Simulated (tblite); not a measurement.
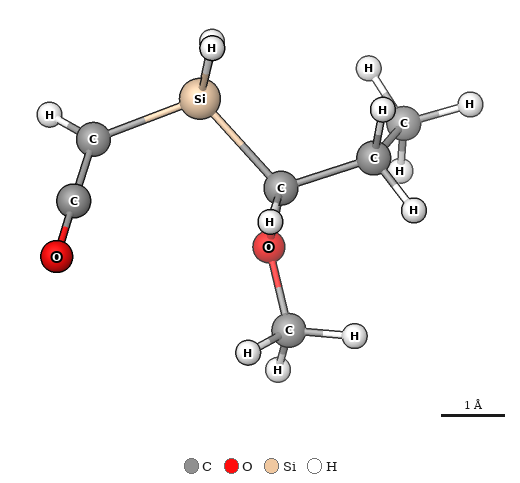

Fig. 1: The starting structure (ball-and-stick view, seen at a tilt).

## Geometry relaxation of C6H12O2Si (part 1 of 2)

System: C6H12O2Si.
Method: GFN2-xTB geometry optimisation, gas phase (tblite 0.8.0).

It belongs to a series of runs on one base structure; here: H on C replaced by C2H5.

## Input file
```
{"job": {"kind": "relax", "xc": "GFN2-xTB", "basis": "xTB"}, "charge": 0, "multiplicity": 1}
C     -2.214400    -1.146800    -0.538100
C     -1.641300    -0.131100     0.436200
C     -0.134000     0.182500     0.219700
O      0.075900     0.557900    -1.170000
C     -0.133400     1.933500    -1.407500
Si     1.055300    -1.198300     0.833200
C      2.789900    -0.769200     0.505900
C      3.205000     0.422800     0.809900
O      3.567400     1.498100     1.079900
H     -2.142000    -0.792200    -1.565200
H     -1.732400    -2.118700    -0.464100
H     -3.290400    -1.297500    -0.323200
H     -1.806400    -0.486900     1.481400
H     -2.210500     0.789700     0.337100
H      0.111900     1.051300     0.855900
H      0.572100     2.540400    -0.826200
H      0.044200     2.120900    -2.475300
H     -1.160700     2.219500    -1.177800
H      0.855400    -1.396300     2.299600
H      0.750300    -2.484800     0.172600
H      3.429000    -1.477900     0.019300
```

The first line tells a small driver script what to run in tblite; the rest is the geometry in Å.

Hardware: 1 CPU thread, shared host.

Command:
```bash
OMP_NUM_THREADS=1 python <driver script> task.json out
```

## Log
```
step      E/eV     max force
  0    -782.97641    1.947
  1    -783.06348    0.831
  2    -783.08135    1.336
  3    -783.09740    0.953
  4    -783.11200    0.301
  5    -783.12166    0.215
  6    -783.13077    0.311
  7    -783.13809    0.263
  8    -783.14487    0.204
  9    -783.15076    0.163
 10    -783.15489    0.157
 11    -783.15766    0.129
 12    -783.16007    0.123
 13    -783.16254    0.150
 14    -783.16515    0.156
 15    -783.16758    0.180
 16    -783.16966    0.135
 17    -783.17176    0.143
 18    -783.17437    0.166
 19    -783.17760    0.165
 20    -783.18092    0.185
 21    -783.18381    0.132
 22    -783.18648    0.135
 23    -783.18919    0.168
 24    -783.19184    0.170
 25    -783.19398    0.125
 26    -783.19533    0.077
 27    -783.19620    0.073
 28    -783.19707    0.086
 29    -783.19812    0.089
 30    -783.19922    0.062
 31    -783.20027    0.080
 32    -783.20137    0.083
 33    -783.20258    0.114
 34    -783.20379    0.096
 35    -783.20482    0.069
 36    -783.20576    0.087
 37    -783.20681    0.083
 38    -783.20815    0.109
 39    -783.20973    0.095
 40    -783.21148    0.092
 41    -783.21354    0.093
 42    -783.21613    0.091
 43    -783.21912    0.105
 44    -783.22222    0.111
 45    -783.22550    0.104
 46    -783.22828    0.100
 47    -783.22991    0.128
 48    -783.23203    0.109
 49    -783.23405    0.089
 50    -783.23677    0.076
 51    -783.23750    0.073
 52    -783.23876    0.069
 53    -783.23983    0.070
 54    -783.24086    0.094
 55    -783.24158    0.073
 56    -783.24223    0.071
 57    -783.24277    0.039
 58    -783.24317    0.035
 59    -783.24360    0.050
 60    -783.24396    0.042
 61    -783.24438    0.037
 62    -783.24484    0.042
 63    -783.24535    0.047
 64    -783.24593    0.056
 65    -783.24667    0.066
 66    -783.24754    0.060
 67    -783.24842    0.065
 68    -783.24926    0.068
 69    -783.25013    0.068
 70    -783.25110    0.061
 71    -783.25205    0.063
 72    -783.25276    0.062
 73    -783.25324    0.049
 74    -783.25365    0.039
 75    -783.25412    0.043
 76    -783.25466    0.050
 77    -783.25524    0.054
 78    -783.25587    0.069
 79    -783.25650    0.083
 80    -783.25709    0.060
 81    -783.25774    0.050
 82    -783.25859    0.052
 83    -783.25903    0.048
 84    -783.25973    0.052
 85    -783.26021    0.047
 86    -783.26062    0.048
 87    -783.26098    0.048
 88    -783.26134    0.050
 89    -783.26159    0.042
 90    -783.26175    0.033
 91    -783.26189    0.031
 92    -783.26205    0.042
 93    -783.26234    0.041
 94    -783.26260    0.033
 95    -783.26283    0.028
 96    -783.26300    0.030
 97    -783.26318    0.030
 98    -783.26342    0.029
 99    -783.26366    0.037
100    -783.26386    0.026
101    -783.26401    0.028
102    -783.26415    0.028
103    -783.26430    0.031
104    -783.26440    0.037
105    -783.26445    0.078
106    -783.26451    0.029
107    -783.26455    0.033
108    -783.26461    0.029
109    -783.26466    0.019
110    -783.26471    0.017
111    -783.26477    0.030
112    -783.26485    0.037
113    -783.26494    0.031
114    -783.26502    0.018
115    -783.26508    0.017
116    -783.26514    0.024
117    -783.26520    0.027
118    -783.26528    0.018
119    -783.26535    0.020
120    -783.26542    0.020
121    -783.26548    0.026
122    -783.26555    0.022
123    -783.26560    0.023
124    -783.26565    0.016
125    -783.26570    0.017
126    -783.26575    0.018
127    -783.26581    0.020
128    -783.26586    0.021
129    -783.26591    0.014
130    -783.26594    0.013
131    -783.26597    0.016
132    -783.26599    0.013
133    -783.26601    0.011
134    -783.26603    0.012
135    -783.26606    0.015
136    -783.26608    0.016
137    -783.26610    0.011
138    -783.26612    0.010
139    -783.26615    0.014
140    -783.26618    0.021
141    -783.26622    0.025
142    -783.26626    0.018
143    -783.26630    0.015
144    -783.26634    0.021
145    -783.26638    0.026
146    -783.26642    0.023
147    -783.26645    0.016
148    -783.26647    0.012
149    -783.26648    0.010
150    -783.26649    0.008
```

## Trajectory as extended XYZ (Å, eV, eV/Å), 11 of the 151 frames kept, from step=0 to step=150
```
21
Properties=species:S:1:pos:R:3:forces:R:3 step=0 energy=-782.97641
C    -2.2144   -1.1468   -0.5381   -0.6500  -0.1810  -0.0210
C    -1.6413   -0.1311    0.4362    0.2310  -0.2230   0.6920
C    -0.1340    0.1825    0.2197   -0.6520   0.1840  -0.3650
O     0.0759    0.5579   -1.1700    0.2680  -0.0300   0.8160
C    -0.1334    1.9335   -1.4075    0.1760  -0.3040  -0.2690
Si    1.0553   -1.1983    0.8332   -1.7280  -0.8900   0.1150
C     2.7899   -0.7692    0.5059    1.3700   1.0650  -0.1140
C     3.2050    0.4228    0.8099    0.4010  -0.2250  -0.3160
O     3.5674    1.4981    1.0799   -0.2850  -0.3650   0.0090
H    -2.1420   -0.7922   -1.5652    0.1570  -0.0110   0.0910
H    -1.7324   -2.1187   -0.4641    0.1190   0.1170   0.0320
H    -3.2904   -1.2975   -0.3232    0.4990   0.0960  -0.0610
H    -1.8064   -0.4869    1.4814    0.2920   0.1840  -0.6130
H    -2.2105    0.7897    0.3371   -0.0750   0.2020  -0.0470
H     0.1119    1.0513    0.8559   -0.0890   0.0380  -0.1250
H     0.5721    2.5404   -0.8262   -0.0960   0.0280   0.0250
H     0.0442    2.1209   -2.4753    0.0030  -0.1980   0.2510
H    -1.1607    2.2195   -1.1778   -0.0710   0.1270   0.0950
H     0.8554   -1.3963    2.2996   -0.0700   0.1450  -0.3020
H     0.7503   -2.4848    0.1726    0.1240   0.1960   0.0550
H     3.4290   -1.4779    0.0193    0.0770   0.0460   0.0520
21
Properties=species:S:1:pos:R:3:forces:R:3 step=15 energy=-783.16758
C    -2.2102   -1.1357   -0.5247   -0.0200  -0.0020   0.0220
C    -1.6736   -0.1084    0.4611    0.0090   0.0590   0.0340
C    -0.1839    0.2026    0.2640    0.0560   0.0110  -0.0300
O     0.1422    0.5465   -1.0774   -0.0310  -0.0110   0.0000
C    -0.1067    1.8909   -1.3958    0.0050  -0.0120   0.0020
Si    0.9971   -1.2108    0.7748    0.0310  -0.1600   0.0770
C     2.7852   -0.7344    0.4359    0.0320  -0.0060   0.0280
C     3.2283    0.4289    0.7638   -0.0210  -0.0230  -0.0450
O     3.5497    1.5014    1.0790    0.0070   0.0880   0.0080
H    -2.0878   -0.7838   -1.5460    0.0790   0.0000   0.0120
H    -1.6862   -2.0808   -0.4159    0.0080  -0.0100  -0.0150
H    -3.2707   -1.3028   -0.3493   -0.0130  -0.0160   0.0160
H    -1.8030   -0.4623    1.4862   -0.0120  -0.0260  -0.0080
H    -2.2540    0.8112    0.3626   -0.0550   0.0690  -0.0300
H     0.0613    1.0606    0.9130   -0.0170   0.0340   0.0090
H     0.5612    2.5539   -0.8303   -0.0200   0.0200   0.0070
H     0.0867    2.0136   -2.4608    0.0050  -0.0440   0.0170
H    -1.1444    2.1679   -1.1817    0.0000   0.0410  -0.0480
H     0.7694   -1.3797    2.2223    0.0130  -0.0760   0.0080
H     0.7829   -2.4869    0.0902   -0.0100   0.0640  -0.0480
H     3.4476   -1.4748    0.0320   -0.0460  -0.0010  -0.0160
21
Properties=species:S:1:pos:R:3:forces:R:3 step=30 energy=-783.19922
C    -2.1660   -1.1165   -0.4890   -0.0360  -0.0200  -0.0380
C    -1.6887   -0.0701    0.5079   -0.0110  -0.0300  -0.0010
C    -0.1915    0.2230    0.3488   -0.0260   0.0100  -0.0410
O     0.1531    0.5270   -0.9986    0.0440   0.0180   0.0170
C    -0.0890    1.8485   -1.4018    0.0140   0.0030  -0.0080
Si    0.9729   -1.2355    0.7792    0.0250   0.0200  -0.0370
C     2.7538   -0.7187    0.4620    0.0210   0.0030  -0.0300
C     3.1813    0.4659    0.7267   -0.0130  -0.0170  -0.0290
O     3.4975    1.5531    0.9963   -0.0110   0.0340   0.0200
H    -1.9624   -0.7821   -1.5019    0.0370   0.0210  -0.0400
H    -1.6479   -2.0592   -0.3366   -0.0350  -0.0080   0.0460
H    -3.2361   -1.2850   -0.3954   -0.0210   0.0090   0.0530
H    -1.8628   -0.4148    1.5289   -0.0030   0.0220   0.0110
H    -2.2662    0.8483    0.3629    0.0190  -0.0080   0.0150
H     0.0552    1.0846    0.9918    0.0250  -0.0110  -0.0290
H     0.5306    2.5565   -0.8365   -0.0060  -0.0060   0.0300
H     0.1806    1.9010   -2.4556    0.0060   0.0130  -0.0060
H    -1.1410    2.1324   -1.2872   -0.0040  -0.0220   0.0020
H     0.7475   -1.6052    2.1841   -0.0040  -0.0220   0.0440
H     0.7711   -2.3877   -0.0949   -0.0320  -0.0380  -0.0340
H     3.3991   -1.4486    0.0121    0.0130   0.0270   0.0540
21
Properties=species:S:1:pos:R:3:forces:R:3 step=45 energy=-783.22550
C    -2.2003   -1.1083   -0.4330    0.0610   0.0730   0.0350
C    -1.6667   -0.0410    0.5177    0.0650   0.0100  -0.0020
C    -0.1607    0.1918    0.3509    0.0470  -0.0280   0.0120
O     0.2035    0.5067   -0.9860    0.0070   0.0030  -0.0290
C    -0.0621    1.8213   -1.3931   -0.0100   0.0150  -0.0180
Si    0.9814   -1.3019    0.6903    0.0140  -0.0140  -0.0120
C     2.7502   -0.6905    0.4749   -0.0430   0.0300   0.0690
C     3.0711    0.5374    0.6949    0.0930   0.0200  -0.0270
O     3.3128    1.6568    0.9069   -0.0850  -0.0490  -0.0160
H    -1.8871   -0.8854   -1.4514   -0.0240  -0.0080   0.0390
H    -1.8061   -2.0857   -0.1598   -0.0810   0.0380  -0.0180
H    -3.2888   -1.1347   -0.3971    0.0730  -0.0470  -0.0010
H    -1.8440   -0.3453    1.5518   -0.0420   0.0890  -0.0170
H    -2.1958    0.9016    0.3378   -0.0150  -0.0830   0.0610
H     0.1422    1.0259    1.0069   -0.1000   0.0030   0.0000
H     0.4421    2.5544   -0.7512    0.0290  -0.0340   0.0420
H     0.3270    1.9059   -2.4060   -0.0280   0.0450  -0.0350
H    -1.1356    2.0387   -1.3918   -0.0110   0.0180  -0.0480
H     0.7694   -1.7950    2.0645   -0.0190  -0.0210  -0.0600
H     0.7358   -2.3378   -0.3123    0.0740  -0.0230   0.0250
H     3.5027   -1.3978    0.1883   -0.0070  -0.0400   0.0000
21
Properties=species:S:1:pos:R:3:forces:R:3 step=60 energy=-783.24396
C    -2.2181   -1.0981   -0.3818    0.0190  -0.0120   0.0060
C    -1.6458   -0.0224    0.5311   -0.0050   0.0060   0.0000
C    -0.1398    0.1735    0.3337   -0.0010  -0.0110   0.0140
O     0.2073    0.5004   -1.0062    0.0040   0.0110   0.0050
C    -0.0535    1.8226   -1.3947   -0.0070   0.0120  -0.0130
Si    0.9972   -1.3349    0.6277    0.0010  -0.0420  -0.0020
C     2.7674   -0.6964    0.5226   -0.0150   0.0240   0.0180
C     3.0147    0.5587    0.6665   -0.0120   0.0230   0.0150
O     3.1438    1.7054    0.8226    0.0110  -0.0200  -0.0230
H    -1.8522   -0.9447   -1.3942   -0.0350  -0.0100  -0.0110
H    -1.9103   -2.0869   -0.0512    0.0310  -0.0090   0.0010
H    -3.3060   -1.0588   -0.3890    0.0310   0.0000  -0.0010
H    -1.8242   -0.2768    1.5776    0.0100   0.0030   0.0040
H    -2.1573    0.9238    0.3311   -0.0010   0.0080   0.0110
H     0.1740    0.9982    0.9955    0.0090   0.0020  -0.0050
H     0.3890    2.5390   -0.6907   -0.0050  -0.0220  -0.0020
H     0.4055    1.9524   -2.3738   -0.0100   0.0080  -0.0080
H    -1.1292    2.0182   -1.4727    0.0080   0.0290  -0.0020
H     0.7392   -1.9258    1.9526   -0.0140   0.0090  -0.0120
H     0.8383   -2.3307   -0.4308   -0.0220   0.0070  -0.0140
H     3.5512   -1.3999    0.3272    0.0030  -0.0150   0.0200
```

Run time: the GFN2-xTB geometry optimisation behind this (21 atoms in its input) took 2.1 s on one thread of Arm Neoverse N1, with a peak memory of 0.18 GiB. The machine was shared with other jobs.
